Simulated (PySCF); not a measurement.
**C4H6 (Bicyclo[1.1.0]butane): levels of theory compared**

We compute a comparison of 6 runs (HF/STO-3G, HF/3-21G, B2PLYP/cc-pVDZ, CAM-B3LYP/cc-pVDZ, r2SCAN/cc-pVDZ, wB97X/cc-pVDZ) of C4H6 (Bicyclo[1.1.0]butane). Input form: a Python script.

The results are computed with PySCF 2.14.0.

2 further runs of the same task are left out: 2 set aside as unsound or not needed.

## 1. Starting point

C4H6: 10 atoms, total charge 0, spin state singlet. As SMILES, `C1C2CC12`. The coordinates come from a PBE0-D4/def2-TZVP relaxation.

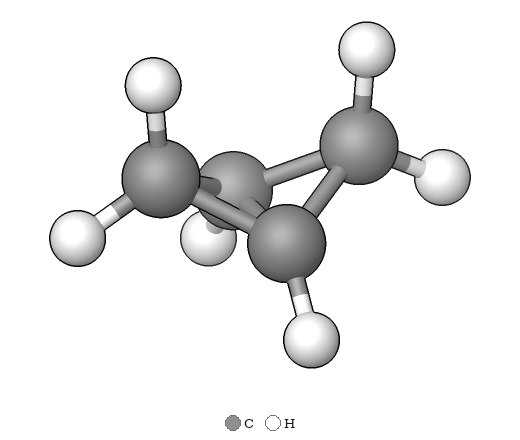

The structure, seen from a chosen angle (carbon grey, hydrogen white).

## 2. The energy at HF/STO-3G (run 1)

input.py

```python
# Bicyclo[1.1.0]butane
from pyscf import gto, scf

system = gto.M(
    atom='''
C   -0.500360   0.926240  -0.506260
C   -0.480080  -0.553570  -0.339790
C    0.234320  -0.614330   0.965540
C    0.762290   0.222750  -0.147350
H   -0.581140   1.306650  -1.520300
H   -0.999060   1.537560   0.247130
H   -0.700790  -1.335320  -1.047900
H   -0.206710  -0.123920   1.834450
H    0.771970  -1.530770   1.190450
H    1.699560   0.164700  -0.675970
''',
    basis='sto-3g',
    spin=0,
    max_memory=1860,
    verbose=4,
)

mf = scf.RHF(system)
mf.conv_tol = 1e-10
mf.kernel()
if not mf.converged:
    mf = mf.newton().run(mf.mo_coeff, mf.mo_occ)

energy = mf.e_tot
print('Final energy', energy)
```

On the command line:

```sh
$ OMP_NUM_THREADS=1 python input.py
```

Log:

```text
PySCF version 2.14.0

[INPUT] num. atoms = 10
[INPUT] num. electrons = 30
[INPUT] charge = 0
[INPUT] spin (= nelec alpha-beta = 2S) = 0
[INPUT] symmetry False subgroup None
[INPUT] Mole.unit = angstrom
[INPUT] Symbol           X                Y                Z      unit          X                Y                Z       unit  Magmom
[INPUT]  1 C     -0.500360000000   0.926240000000  -0.506260000000 AA   -0.945543363687   1.750339925617  -0.956692747822 Bohr   0.0
[INPUT]  2 C     -0.480080000000  -0.553570000000  -0.339790000000 AA   -0.907219717881  -1.046095690775  -0.642110039866 Bohr   0.0
[INPUT]  3 C      0.234320000000  -0.614330000000   0.965540000000 AA    0.442800625508  -1.160915450104   1.824606162313 Bohr   0.0
[INPUT]  4 C      0.762290000000   0.222750000000  -0.147350000000 AA    1.440519327495   0.420936494247  -0.278451144455 Bohr   0.0
[INPUT]  5 H     -0.581140000000   1.306650000000  -1.520300000000 AA   -1.098195440030   2.469210640663  -2.872950627176 Bohr   0.0
[INPUT]  6 H     -0.999060000000   1.537560000000   0.247130000000 AA   -1.887949782008   2.905567300086   0.467008017164 Bohr   0.0
[INPUT]  7 H     -0.700790000000  -1.335320000000  -1.047900000000 AA   -1.324301170834  -2.523389088654  -1.980244005932 Bohr   0.0
[INPUT]  8 H     -0.206710000000  -0.123920000000   1.834450000000 AA   -0.390625287209  -0.234174861356   3.466608089208 Bohr   0.0
[INPUT]  9 H      0.771970000000  -1.530770000000   1.190450000000 AA    1.458811876380  -2.892736059700   2.249624464988 Bohr   0.0
[INPUT] 10 H      1.699560000000   0.164700000000  -0.675970000000 AA    3.211702932266   0.311237892716  -1.277398168422 Bohr   0.0

nuclear repulsion = 116.967317465134
number of shells = 18
number of NR pGTOs = 78
number of NR cGTOs = 26
basis = sto-3g
ecp = {}

******** <class 'pyscf.scf.hf.RHF'> ********
method = RHF
initial guess = minao
damping factor = 0
level_shift factor = 0
DIIS = <class 'pyscf.scf.diis.CDIIS'>
diis_start_cycle = 1
diis_space = 8
diis_damp = 0
SCF conv_tol = 1e-10
SCF conv_tol_grad = None
SCF max_cycles = 50
direct_scf = True
direct_scf_tol = 1e-13
Set gradient conv threshold to 1e-05
Initial guess from minao.
init E= -154.397197110171
  HOMO = -0.157343641076345  LUMO = 0.304384136850277  gap/eV = 12.56425
cycle= 1 E= -152.976827667297  delta_E= 1.42  |g|= 0.218  |ddm|= 3.93
  HOMO = -0.304411361216851  LUMO = 0.411571313702253  gap/eV = 19.48288
cycle= 2 E= -152.998071167883  delta_E= -0.0212  |g|= 0.0577  |ddm|= 0.408
  HOMO = -0.312211813432152  LUMO = 0.409373907015278  gap/eV = 19.63535
cycle= 3 E= -152.999659156284  delta_E= -0.00159  |g|= 0.0078  |ddm|= 0.135
  HOMO = -0.30939355613679  LUMO = 0.411398489556617  gap/eV = 19.61375
cycle= 4 E= -152.999679167344  delta_E= -2e-05  |g|= 0.000913  |ddm|= 0.0124
  HOMO = -0.309279734984916  LUMO = 0.411595964487908  gap/eV = 19.61603
cycle= 5 E= -152.999679632691  delta_E= -4.65e-07  |g|= 0.000154  |ddm|= 0.0022
  HOMO = -0.309346770252458  LUMO = 0.411547933321261  gap/eV = 19.61654
cycle= 6 E= -152.999679649059  delta_E= -1.64e-08  |g|= 2.88e-05  |ddm|= 0.000453
  HOMO = -0.309333967471752  LUMO = 0.411564158771242  gap/eV = 19.61664
cycle= 7 E= -152.999679649658  delta_E= -5.99e-10  |g|= 5.25e-06  |ddm|= 8.23e-05
  HOMO = -0.309334872185648  LUMO = 0.411562848230413  gap/eV = 19.61663
cycle= 8 E= -152.999679649677  delta_E= -1.96e-11  |g|= 8.52e-07  |ddm|= 1.38e-05
  HOMO = -0.3093348362179  LUMO = 0.411562910024115  gap/eV = 19.61663
Extra cycle  E= -152.999679649678  delta_E= -7.39e-13  |g|= 3.15e-07  |ddm|= 1.62e-06
converged SCF energy = -152.999679649678
Final energy -152.9996796496779
```

It took 0.56 s on 1 thread of Arm Neoverse V2, shared host; peak memory 0.1 GiB.

## 3. The energy at HF/3-21G (run 2)

calc.py

```python
# Bicyclo[1.1.0]butane
from pyscf import gto, scf

molecule = gto.Mole()
molecule.atom = '''
C   -0.500360   0.926240  -0.506260
C   -0.480080  -0.553570  -0.339790
C    0.234320  -0.614330   0.965540
C    0.762290   0.222750  -0.147350
H   -0.581140   1.306650  -1.520300
H   -0.999060   1.537560   0.247130
H   -0.700790  -1.335320  -1.047900
H   -0.206710  -0.123920   1.834450
H    0.771970  -1.530770   1.190450
H    1.699560   0.164700  -0.675970
'''
molecule.basis = '3-21g'
molecule.charge = 0
molecule.verbose = 4
molecule.max_memory = 1860
molecule.build()

mf = scf.RHF(molecule)
mf.conv_tol = 1e-10
mf.kernel()
if not mf.converged:
    mf = mf.newton().run(mf.mo_coeff, mf.mo_occ)

energy = mf.e_tot
print('Final energy', energy)
```

On the command line:

```sh
$ OMP_NUM_THREADS=1 python calc.py
```

Log:

```text
PySCF version 2.14.0

[INPUT] num. atoms = 10
[INPUT] num. electrons = 30
[INPUT] charge = 0
[INPUT] spin (= nelec alpha-beta = 2S) = 0
[INPUT] symmetry False subgroup None
[INPUT] Mole.unit = angstrom
[INPUT] Symbol           X                Y                Z      unit          X                Y                Z       unit  Magmom
[INPUT]  1 C     -0.500360000000   0.926240000000  -0.506260000000 AA   -0.945543363687   1.750339925617  -0.956692747822 Bohr   0.0
[INPUT]  2 C     -0.480080000000  -0.553570000000  -0.339790000000 AA   -0.907219717881  -1.046095690775  -0.642110039866 Bohr   0.0
[INPUT]  3 C      0.234320000000  -0.614330000000   0.965540000000 AA    0.442800625508  -1.160915450104   1.824606162313 Bohr   0.0
[INPUT]  4 C      0.762290000000   0.222750000000  -0.147350000000 AA    1.440519327495   0.420936494247  -0.278451144455 Bohr   0.0
[INPUT]  5 H     -0.581140000000   1.306650000000  -1.520300000000 AA   -1.098195440030   2.469210640663  -2.872950627176 Bohr   0.0
[INPUT]  6 H     -0.999060000000   1.537560000000   0.247130000000 AA   -1.887949782008   2.905567300086   0.467008017164 Bohr   0.0
[INPUT]  7 H     -0.700790000000  -1.335320000000  -1.047900000000 AA   -1.324301170834  -2.523389088654  -1.980244005932 Bohr   0.0
[INPUT]  8 H     -0.206710000000  -0.123920000000   1.834450000000 AA   -0.390625287209  -0.234174861356   3.466608089208 Bohr   0.0
[INPUT]  9 H      0.771970000000  -1.530770000000   1.190450000000 AA    1.458811876380  -2.892736059700   2.249624464988 Bohr   0.0
[INPUT] 10 H      1.699560000000   0.164700000000  -0.675970000000 AA    3.211702932266   0.311237892716  -1.277398168422 Bohr   0.0

nuclear repulsion = 116.967317465134
number of shells = 32
number of NR pGTOs = 78
number of NR cGTOs = 48
basis = 3-21g
ecp = {}

******** <class 'pyscf.scf.hf.RHF'> ********
method = RHF
initial guess = minao
damping factor = 0
level_shift factor = 0
DIIS = <class 'pyscf.scf.diis.CDIIS'>
diis_start_cycle = 1
diis_space = 8
diis_damp = 0
SCF conv_tol = 1e-10
SCF conv_tol_grad = None
SCF max_cycles = 50
direct_scf = True
direct_scf_tol = 1e-13
Set gradient conv threshold to 1e-05
[... 1 set-up line as earlier in the session ...]
init E= -155.300528284058
  HOMO = -0.221374453479713  LUMO = 0.170339173622248  gap/eV = 10.65907
cycle= 1 E= -153.947001797839  delta_E= 1.35  |g|= 0.307  |ddm|= 3.04
  HOMO = -0.380977772086147  LUMO = 0.243759976516718  gap/eV = 16.99998
cycle= 2 E= -153.980802242124  delta_E= -0.0338  |g|= 0.0967  |ddm|= 0.511
  HOMO = -0.346165758081707  LUMO = 0.275899191854876  gap/eV = 16.92725
cycle= 3 E= -153.983460468949  delta_E= -0.00266  |g|= 0.03  |ddm|= 0.155
  HOMO = -0.356061854446297  LUMO = 0.270682886602572  gap/eV = 17.05459
cycle= 4 E= -153.983791821517  delta_E= -0.000331  |g|= 0.00334  |ddm|= 0.0578
  HOMO = -0.355553769859947  LUMO = 0.271158886175344  gap/eV = 17.05372
cycle= 5 E= -153.983797606201  delta_E= -5.78e-06  |g|= 0.000802  |ddm|= 0.0128
  HOMO = -0.355649351809922  LUMO = 0.271164816224243  gap/eV = 17.05648
cycle= 6 E= -153.983797875852  delta_E= -2.7e-07  |g|= 0.000203  |ddm|= 0.00209
  HOMO = -0.355631359854588  LUMO = 0.271190103760022  gap/eV = 17.05668
cycle= 7 E= -153.983797896466  delta_E= -2.06e-08  |g|= 4.05e-05  |ddm|= 0.000704
  HOMO = -0.355628538910259  LUMO = 0.271196535069631  gap/eV = 17.05678
cycle= 8 E= -153.983797897718  delta_E= -1.25e-09  |g|= 5.01e-06  |ddm|= 0.000215
  HOMO = -0.355628642281891  LUMO = 0.271196598386827  gap/eV = 17.05678
cycle= 9 E= -153.983797897737  delta_E= -1.92e-11  |g|= 8.63e-07  |ddm|= 2.09e-05
  HOMO = -0.355628746467692  LUMO = 0.271196522600475  gap/eV = 17.05678
Extra cycle  E= -153.983797897737  delta_E= 1.14e-13  |g|= 3.2e-07  |ddm|= 2.43e-06
converged SCF energy = -153.983797897737
Final energy -153.98379789773668
```

Run time: 0.6 s. Hardware: 1 thread of Arm Neoverse V2, shared host; peak memory 0.1 GiB.

Runs 3 to 5 aren't shown in full; the table further down has their settings and results.

## 4. The energy at wB97X/cc-pVDZ (run 6)

start.xyz

```xyz
10
C4H6
C     -0.500360     0.926240    -0.506260
C     -0.480080    -0.553570    -0.339790
C      0.234320    -0.614330     0.965540
C      0.762290     0.222750    -0.147350
H     -0.581140     1.306650    -1.520300
H     -0.999060     1.537560     0.247130
H     -0.700790    -1.335320    -1.047900
H     -0.206710    -0.123920     1.834450
H      0.771970    -1.530770     1.190450
H      1.699560     0.164700    -0.675970
```

job.py

```python
from pyscf import gto, dft

mol = gto.M(
    atom='start.xyz',
    spin=0,
    basis='cc-pvdz',
    verbose=4,
    charge=0,
    max_memory=1860,
)

calc0 = dft.RKS(mol)
calc0.xc = 'wb97x'
calc0.conv_tol = 1e-10
calc0.grids.level = 5
calc0.kernel()
if not calc0.converged:
    calc0 = calc0.newton().run(calc0.mo_coeff, calc0.mo_occ)

e_tot = calc0.e_tot
print('Final energy', e_tot)
```

On the command line:

```sh
$ OMP_NUM_THREADS=1 python job.py
```

Log:

```text
PySCF version 2.14.0

[... 77 lines left out ...]
converged SCF energy = -155.920377982551
Final energy -155.92037798255149
```

Wall time 24 s (1 thread of Arm Neoverse V2, shared host); peak memory 0.42 GiB.

## 5. The series

```tsv
run	level	frozen core orbitals	integration grid	energy (Eh)	dipole moment (D)	HOMO energy (eV)	LUMO energy (eV)	wall time
1	HF/STO-3G	–	–	-152.999680	0.65	-8.42	11.20	0.56 s
2	HF/3-21G	–	–	-153.983798	0.89	-9.68	7.38	0.6 s
3	B2PLYP/cc-pVDZ	4	5	-155.768916	0.74	-7.93	3.28	16 s
4	CAM-B3LYP/cc-pVDZ	–	5	-155.855327	0.73	-8.26	3.16	22 s
5	r2SCAN/cc-pVDZ	–	5	-155.860660	0.75	-5.93	1.94	32 s
6	wB97X/cc-pVDZ	–	5	-155.920378	0.74	-9.30	4.45	24 s
```

## 6. Outcome

| quantity | value |
| --- | --- |
| run 6: total energy | -155.92038 Eh |
| run 6: dipole moment | 0.74 D |
| run 6: HOMO energy | -9.30 eV |
| run 6: LUMO energy | 4.45 eV |
| run 6: HOMO–LUMO gap | 13.75 eV |

**Reading.** The dipole moment (its size) runs from 0.65 D (HF/STO-3G) to 0.89 D (HF/3-21G). The HOMO–LUMO gap runs from 7.87 eV (r2SCAN/cc-pVDZ) to 19.62 eV (HF/STO-3G). The two ends differ in method and basis. Totals of different functionals can't be ranked against each other. In run 1 the basis is minimal, so the values are rough. All runs together took 95 s, the longest 32 s.
